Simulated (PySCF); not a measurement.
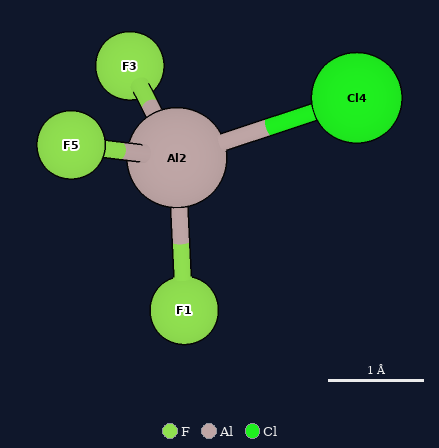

**Figure 1.** The structure as given in the input (ball-and-stick view, seen at a tilt; atoms are numbered from 1 in the order of the input). Sticks mark near contacts. Bond lengths as drawn: Al–Cl 2.10 Å and Al–F 1.69 Å.

**Geometry relaxation, with input and output: AlClF3 (charge −1)**

AlClF3, charge −1, SMILES [F][Al-]([F])([F])[Cl], computed with PBE0-D3(BJ)/ma-def2-SVP geometry optimisation, gas phase (PySCF 2.14.0).

Input:
```
{"job": {"xc": "PBE0", "basis": "ma-def2-SVP", "d3": "d3bj", "grid": 1, "kind": "geom"}, "charge": -1, "multiplicity": 1}
F     -0.727634    -1.457777    -0.406464
Al    -0.154683     0.034072     0.128605
F     -0.765555     1.256631    -0.857467
Cl     1.945215     0.056218     0.047817
F     -0.665379     0.286590     1.714660
```

The first line tells a small driver script what to run in PySCF; the rest is the geometry in Å.

Launch command:
```bash
OMP_NUM_THREADS=1 python <driver script> task.json out
```

Log:
```
step   0  E = -1001.58516668  max force = 0.025119
step   1  E = -1001.58769723  max force = 0.004504
step   2  E = -1001.58788636  max force = 0.001088
step   3  E = -1001.58791112  max force = 0.000272
step   4  E = -1001.58793537  max force = 0.001122
step   5  E = -1001.58794571  max force = 0.000841
step   6  E = -1001.58795030  max force = 0.000081
optimisation converged
```

Trajectory as extended XYZ (Å, eV, eV/Å), 7 frames, from step=0 to step=6:
```
5
Properties=species:S:1:pos:R:3:forces:R:3 step=0 energy=-27254.52060
F    -0.7276   -1.4578   -0.4065   -0.2080  -0.5733  -0.2231
Al   -0.1547    0.0341    0.1286   -0.6925  -0.0083   0.0303
F    -0.7656    1.2566   -0.8575   -0.2191   0.4752  -0.3736
Cl    1.9452    0.0562    0.0478    1.2917   0.0079  -0.0442
F    -0.6654    0.2866    1.7147   -0.1721   0.0984   0.6106
5
Properties=species:S:1:pos:R:3:forces:R:3 step=1 energy=-27254.58946
F    -0.7450   -1.4792   -0.4383    0.0410   0.1837   0.0657
Al   -0.1797    0.0343    0.1311    0.1016   0.0039  -0.0052
F    -0.7714    1.2979   -0.8623    0.0543  -0.1452   0.1205
Cl    2.0291    0.0472    0.0495   -0.2316  -0.0076   0.0085
F    -0.6687    0.2794    1.7542    0.0347  -0.0348  -0.1896
5
Properties=species:S:1:pos:R:3:forces:R:3 step=2 energy=-27254.59461
F    -0.7535   -1.4631   -0.4441   -0.0018   0.0001  -0.0067
Al   -0.1737    0.0348    0.1307    0.0463   0.0046  -0.0019
F    -0.7627    1.3001   -0.8498    0.0080   0.0044   0.0030
Cl    2.0196    0.0371    0.0511   -0.0560  -0.0081   0.0040
F    -0.6704    0.2702    1.7454    0.0034  -0.0010   0.0016
5
Properties=species:S:1:pos:R:3:forces:R:3 step=3 energy=-27254.59528
F    -0.7645   -1.4530   -0.4573   -0.0061  -0.0034  -0.0057
Al   -0.1729    0.0352    0.1304   -0.0086   0.0052  -0.0008
F    -0.7493    1.3131   -0.8412    0.0028   0.0078  -0.0017
Cl    2.0145    0.0202    0.0549    0.0140  -0.0094   0.0015
F    -0.6701    0.2632    1.7460   -0.0021  -0.0002   0.0066
5
Properties=species:S:1:pos:R:3:forces:R:3 step=4 energy=-27254.59594
F    -0.7912   -1.4306   -0.4815   -0.0055  -0.0094  -0.0019
Al   -0.1724    0.0369    0.1300   -0.0430   0.0077  -0.0009
F    -0.7187    1.3392   -0.8259   -0.0035   0.0105  -0.0074
Cl    2.0109   -0.0198    0.0635    0.0577  -0.0116  -0.0007
F    -0.6720    0.2528    1.7464   -0.0057   0.0028   0.0108
5
Properties=species:S:1:pos:R:3:forces:R:3 step=5 energy=-27254.59622
F    -0.8130   -1.4146   -0.4931   -0.0027  -0.0057   0.0033
Al   -0.1727    0.0391    0.1296   -0.0317   0.0055  -0.0002
F    -0.6934    1.3570   -0.8193   -0.0049   0.0048  -0.0080
Cl    2.0106   -0.0570    0.0699    0.0433  -0.0079  -0.0013
F    -0.6745    0.2540    1.7456   -0.0039   0.0033   0.0061
5
Properties=species:S:1:pos:R:3:forces:R:3 step=6 energy=-27254.59635
F    -0.8231   -1.4118   -0.4863   -0.0014   0.0013   0.0041
Al   -0.1732    0.0408    0.1294   -0.0036   0.0006   0.0010
F    -0.6836    1.3584   -0.8261    0.0004  -0.0026  -0.0026
Cl    2.0125   -0.0756    0.0717    0.0042  -0.0014  -0.0007
F    -0.6748    0.2670    1.7442    0.0004   0.0022  -0.0018
```

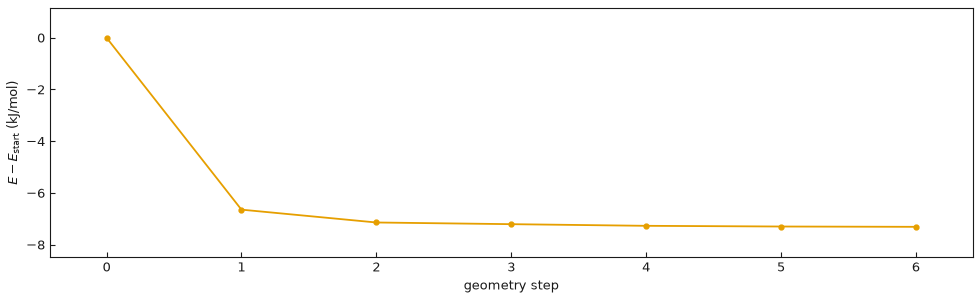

**Figure 2.** Progress of the relaxation, step by step (steps are counted from 0).

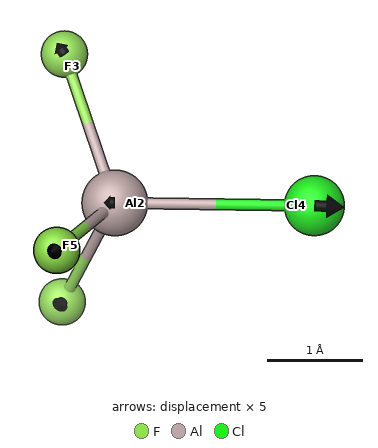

**Figure 3.** The starting structure with the displacements as black arrows, magnified 5 times (ball-and-stick view, seen at a tilt). The two geometries are laid on each other by the best rigid fit. The largest move after the best rigid fit is that of Cl4, 0.064 Å. Largest moves by element: Cl 0.064 Å, F 0.029 Å, Al 0.024 Å. Among the contacts that change: Al2–Cl4 2.102 → 2.189 Å, Al2–F3 1.685 → 1.706 Å. Over 6 geometry steps the energy falls by 7.31 kJ/mol. Largest force component: 1.3 eV/Å at the start, 0.0042 eV/Å at the end. (Atoms are counted from 1 in the order of the input.)

Summary:

| quantity | value |
| --- | --- |
| outcome | converged |
| total energy | −1001.587950 hartree |
| point group | C3v |
| hardware | 1 CPU thread, shared host |
| wall time | 16 s |
| peak memory | 0.59 GiB |

Hardware: one thread of Arm Neoverse V1. The machine was shared with other jobs.
